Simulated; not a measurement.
A series of calculations on SnNH5OCl2

**1. Relaxation**

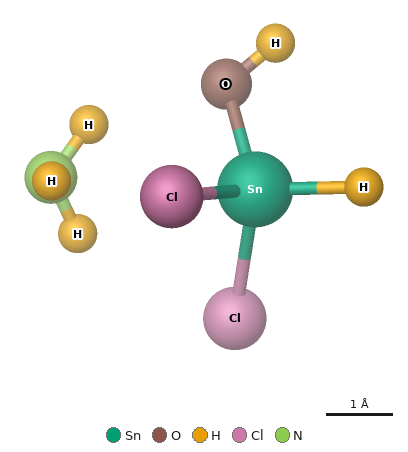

SnNH$_{5}$OCl$_{2}$, before the relaxation. A ball-and-stick model, seen at a tilt.

The run was meant to prepare an end point of a later path (reaction) calculation, from a guessed geometry; whether the relaxed structure still is that end point isn't judged here.

Theory: RKS revPBE-D4/def2-SVP.

Input file:
```yaml
crystal:
  periodic: [false, false, false]
  atoms:
    - { symbol: Sn, position_ang: [-0.106012, -0.115425, 0.035742] }
    - { symbol: O, position_ang: [-0.198402, -0.024886, 2.012954] }
    - { symbol: H, position_ang: [-0.829537, -0.690922, 2.355461] }
    - { symbol: Cl, position_ang: [2.134204, -0.394735, -0.697602] }
    - { symbol: Cl, position_ang: [-1.064915, 1.80698, -0.979583] }
    - { symbol: H, position_ang: [-1.000228, -1.48, -0.542822] }
    - { symbol: "N", position_ang: [1.516903, 2.411953, 1.398542] }
    - { symbol: H, position_ang: [2.190697, 1.850601, 0.866673] }
    - { symbol: H, position_ang: [0.811768, 2.780101, 0.750961] }
    - { symbol: H, position_ang: [1.04482, 1.799131, 2.094973] }
basis:
  gaussian: { orbitals: def2-SVP }
hamiltonian:
  xc: revpbe
  dispersion: d4
relax:
  f_tol: 0.03
  max_steps: 50
```

Run as
```bash
dft run input.yaml --threads 4 --pin off --max-ram 5120MiB --backend cpu --events-out ev --progress --plain --runs-dir out
```

Question: Predict the outcome.

Answer: N7 moves most after the best rigid fit: 0.65 Å. Largest moves by element: N 0.65 Å, Sn 0.28 Å, H 0.27 Å, O 0.16 Å, Cl 0.11 Å. Some distances before and after: Sn1–N7 3.298 → 2.371 Å, Sn1–O2 1.981 → 2.032 Å, Sn1–Cl4 2.374 → 2.420 Å, Sn1–Cl5 2.376 → 2.419 Å. New bonds form, among them: Sn1–N7 (3.30 → 2.37 Å). Bond angles that change, for instance: Cl4–Sn1–H6 106.9° → 99.5°, O2–Sn1–H6 110.2° → 102.9°, O2–Sn1–Cl4 111.0° → 117.0°. Over 10 accepted moves (11 points after the start) the energy falls by 0.615 eV. The largest force component goes from 0.63 to 0.025 eV/Å. The line search rejected the trial step at point 8 of the run, counted from 0.

The structure at the end:

```xyz
10

Sn    0.0251    0.1070    0.1532
O    -0.2683   -0.0343    2.1585
H    -0.8299   -0.8110    2.3460
Cl    2.2295   -0.4467   -0.6764
Cl   -1.1218    1.8964   -1.0026
H    -0.8677   -1.2566   -0.4687
N     1.2126    1.9347    1.0865
H     2.2114    1.8690    0.8521
H     0.8281    2.8239    0.7426
H     1.0804    1.8604    2.1041
```

After the run, drawn alike:

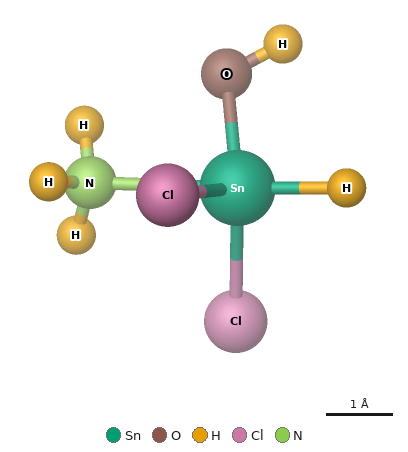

Limits of the set-up: the start holds two separate molecules, 2.2 Å apart at their closest, whose relative position is a soft coordinate.

**2. Relaxation**

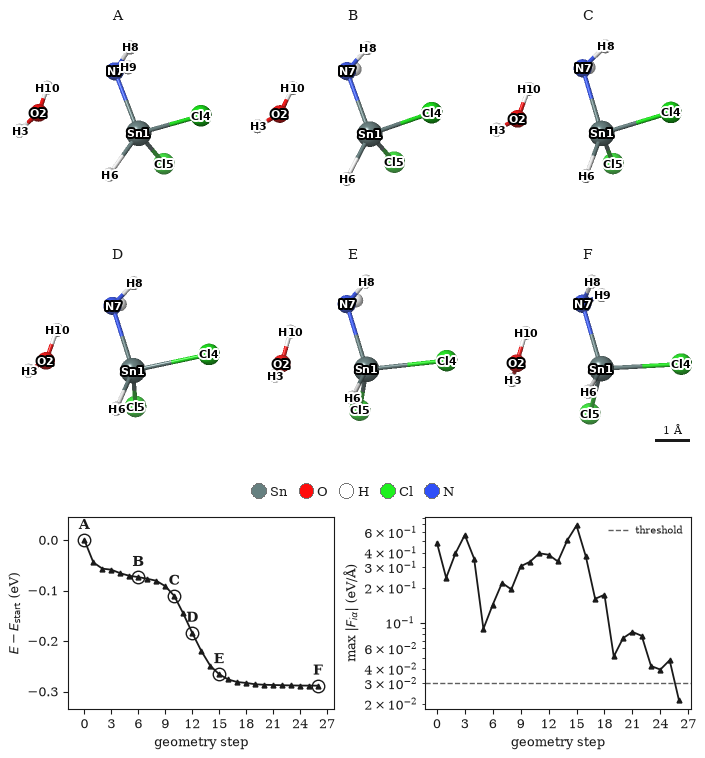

Frames of a relaxation of SnNH$_{5}$OCl$_{2}$, marked on the history of the run. The picture is a ball-and-stick view, seen at a tilt.

The run was meant to prepare an end point of a later path (reaction) calculation, from a guessed geometry; whether the relaxed structure still is that end point isn't judged here.

Method: RKS revPBE-D4/def2-SVP. Settings: no spin polarisation; force threshold 0.03 eV/Å; at most 50 steps.

What happens along the run?

The largest move after the best rigid fit is that of Cl5, 1.43 Å. By element the largest moves are Cl 1.43 Å, H 1.25 Å, O 0.82 Å, N 0.43 Å, Sn 0.38 Å. Some distances before and after: Sn1–O2 3.158 → 2.553 Å, Sn1–H10 3.074 → 2.570 Å, Sn1–Cl4 2.388 → 2.406 Å, Sn1–N7 2.094 → 2.104 Å. Among the angles between lasting bonds that change: Cl5–Sn1–H6 106.6° → 117.2°, Cl4–Sn1–Cl5 109.7° → 100.8°, Cl5–Sn1–N7 100.2° → 105.6°. Among other motions, groups turn about Sn1–N7 by about 50°. Over 26 geometry steps the energy falls by 0.288 eV. Largest force component: 0.49 eV/Å at the start, 0.022 eV/Å at the end. The run took 62 s on 4 threads of Intel(R) Xeon(R) Platinum 8259CL CPU @ 2.50GHz (Skylake/Cascade Lake), with other jobs on the host, peak memory 0.2 GiB. From step 0 to 6: H10 moves most (0.31 Å), energy −0.073 eV. From step 6 to 10: Cl5 moves most (0.48 Å), energy −0.037 eV. From step 10 to 12: Cl4 moves most (0.39 Å), energy −0.073 eV. From step 12 to 15: H3 moves most (0.49 Å), energy −0.082 eV. From step 15 to 26: H9 moves most (0.38 Å), energy −0.023 eV.

| step | E − E(0), eV | largest force component, eV/Å |
| --- | --- | --- |
| 0 | 0.0000 | 0.4897 |
| 1 | -0.0443 | 0.2432 |
| 2 | -0.0566 | 0.3953 |
| 3 | -0.0587 | 0.5688 |
| 4 | -0.0658 | 0.3565 |
| 5 | -0.0707 | 0.0886 |
| 6 | -0.0733 | 0.1427 |
| 7 | -0.0767 | 0.2199 |
| 8 | -0.0806 | 0.1934 |
| 9 | -0.0913 | 0.3057 |
| 10 | -0.1105 | 0.3346 |
| 11 | -0.1453 | 0.3955 |
| 12 | -0.1837 | 0.3845 |
| 13 | -0.2192 | 0.3364 |
| 14 | -0.2486 | 0.5105 |
| 15 | -0.2657 | 0.6863 |
| 16 | -0.2760 | 0.3715 |
| 17 | -0.2811 | 0.1606 |
| 18 | -0.2829 | 0.1740 |
| 19 | -0.2855 | 0.0512 |
| 20 | -0.2865 | 0.0737 |
| 21 | -0.2870 | 0.0834 |
| 22 | -0.2875 | 0.0771 |
| 23 | -0.2878 | 0.0424 |
| 24 | -0.2881 | 0.0395 |
| 25 | -0.2882 | 0.0476 |
| 26 | -0.2883 | 0.0215 |

Limits of the set-up: the start holds two separate molecules, 2.3 Å apart at their closest, whose relative position is a soft coordinate.

**3. Path**

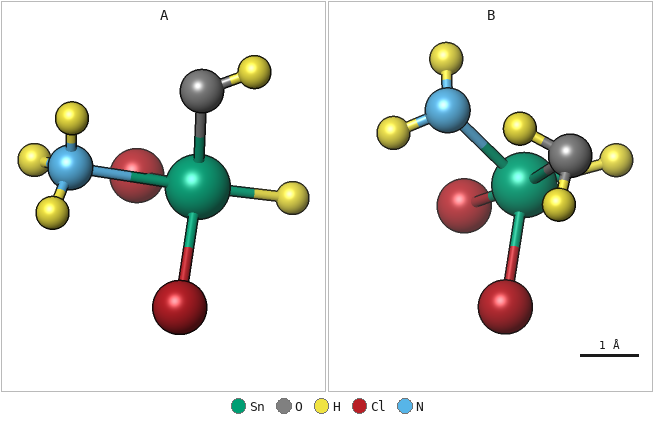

The two relaxed end points of a path for SnNH5OCl2. A ball-and-stick model, seen at a tilt.

These are results of an electronic-structure code, RKS revPBE-D4/def2-SVP, not measurements.

Set-up: 7 movable images; climbing image; force threshold 0.03 eV/Å; iteration limit 60.

Start:
```xyz
10

Sn    0.0246    0.1069    0.1537
O    -0.2680   -0.0335    2.1592
H    -0.8298   -0.8098    2.3472
Cl    2.2284   -0.4479   -0.6766
Cl   -1.1221    1.8963   -1.0024
H    -0.8690   -1.2566   -0.4673
N     1.2132    1.9346    1.0857
H     2.2118    1.8684    0.8509
H     0.8288    2.8237    0.7416
H     1.0814    1.8608    2.1034
```

End:
```xyz
10

Sn    0.4907    0.2152   -0.0400
O    -0.5807    0.2895    2.2761
H    -1.4238    0.7392    2.0620
Cl    1.6358    0.4391   -2.1444
Cl   -1.6332    1.1681   -0.5835
H     0.5382   -1.4695    0.2716
N     1.4557    1.6408    1.1692
H     2.4420    1.3621    1.3015
H     1.5025    2.5176    0.6250
H     0.0720    1.0407    2.3579
```

What barrier does the band find between them, and by what path?

The highest point, image 6, lies 64.7 kJ/mol above the start and 28.2 kJ/mol above the end; the end is at +36.6 kJ/mol relative to the start. A hydrogen atom shifts from one atom to another. Breaking: N7–H10 (1.03 → 1.27 at the top → 1.92 Å). Forming: O2–H10 (2.33 → 1.27 at the top → 1.00 Å). The band converged in 23 iterations, with a climbing image at the top.

Energies of the converged images:

| image | path (Å) | E (kJ/mol) |
| --- | --- | --- |
| 0 | 0.00 | 0.0 |
| 1 | 0.85 | 7.0 |
| 2 | 1.70 | 21.5 |
| 3 | 2.55 | 30.8 |
| 4 | 3.39 | 30.8 |
| 5 | 4.24 | 31.3 |
| 6 | 5.09 | 64.7 |
| 7 | 5.50 | 44.0 |
| 8 | 5.90 | 36.6 |

The geometry at the top of the path:

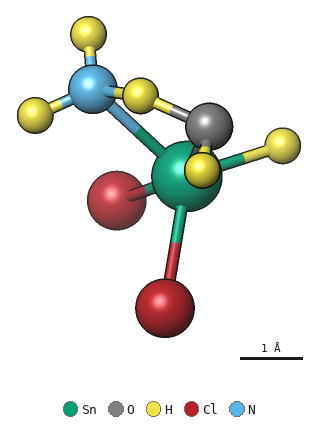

Cost: 5.6 min on 4 threads of Intel(R) Xeon(R) Platinum 8259CL CPU @ 2.50GHz (Skylake/Cascade Lake), with other jobs on the host, peak memory 0.21 GiB.
